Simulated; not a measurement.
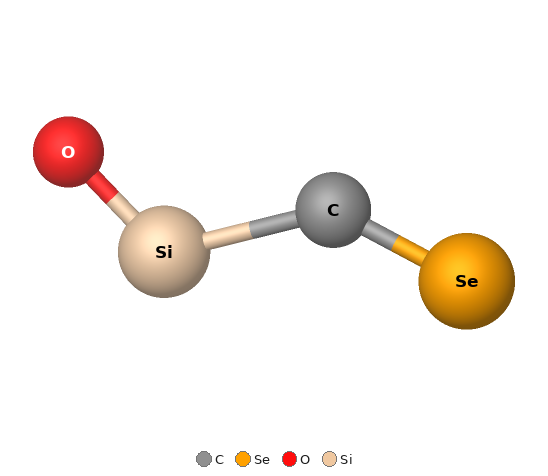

The picture shows a molecular structure as a ball-and-stick model.

Computed geometry: PBE0-D4/def2-TZVP optimisation. No frequency run is at hand to confirm it as a minimum.

Count the atoms of each element.

Answer. COSeSi, 4 atoms: 1 carbon, 1 oxygen, 1 selenium and 1 silicon.

How many bonds of each kind are drawn?

Answer. 1 C–Se, 1 C–Si, 1 O–Si. Sticks follow a distance rule.

More results for the same structure follow; atom numbers are the same in all pictures, views and colours differ.

**Geometry**

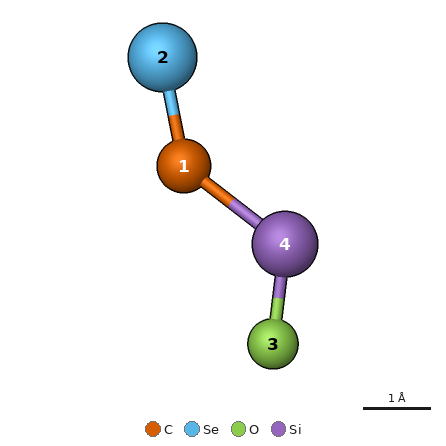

No frequency run is at hand to confirm it as a minimum.

Which atoms are bonded, and how long are the bonds?

| bond | length (Å) |
| --- | --- |
| C1–Se2 | 1.679 |
| C1–Si4 | 2.012 |
| O3–Si4 | 1.523 |

**Electronic properties**

No frequency run is at hand to confirm it as a minimum. Method: RKS PBE0-D4/def2-TZVPP.

What does the calculation give?

- HOMO energy (Kohn–Sham orbital): −6.83 eV
- LUMO energy (Kohn–Sham orbital): −4.02 eV
- HOMO–LUMO gap: 2.81 eV

**Charges**

The questions are on Mulliken charges. No frequency run is at hand to confirm it as a minimum. Level of theory: RKS PBE0-D4/def2-TZVP.

Give the Mulliken charges atom by atom.

| atom | value (e) |
| --- | --- |
| C1 | −0.13 |
| Se2 | 0.19 |
| O3 | −0.45 |
| Si4 | 0.39 |

**Dipole moment**

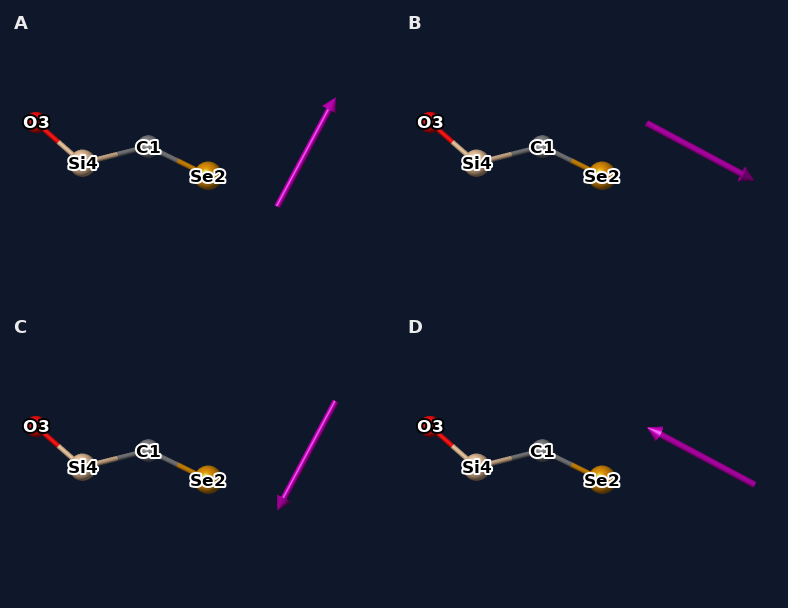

The same molecule four times, each with an arrow. No frequency run is at hand to confirm it as a minimum. Method: RKS PBE0-D4/def2-TZVP.

Which arrow points along the dipole moment, from the negative to the positive end?

Answer. B. The dipole moment is 5.56 D; it points from the side of O3 to the side of Se2 (the outermost atoms at the two ends).

Mulliken values depend strongly on the basis set and can even reverse the polarity of a bond.

Wall-clock times with 4 atoms in the input: PBE0-D4/def2-TZVPP, 4.3 s; PBE0-D4/def2-TZVP, 37 s. They ran on 2 threads of Arm Neoverse N1. Launch command: `dft run in.yaml --threads 2 --pin off --events-out ev --progress --plain --max-ram 4352MiB`. This isn't a like-for-like benchmark. The hosts were shared, and the program was a development build.
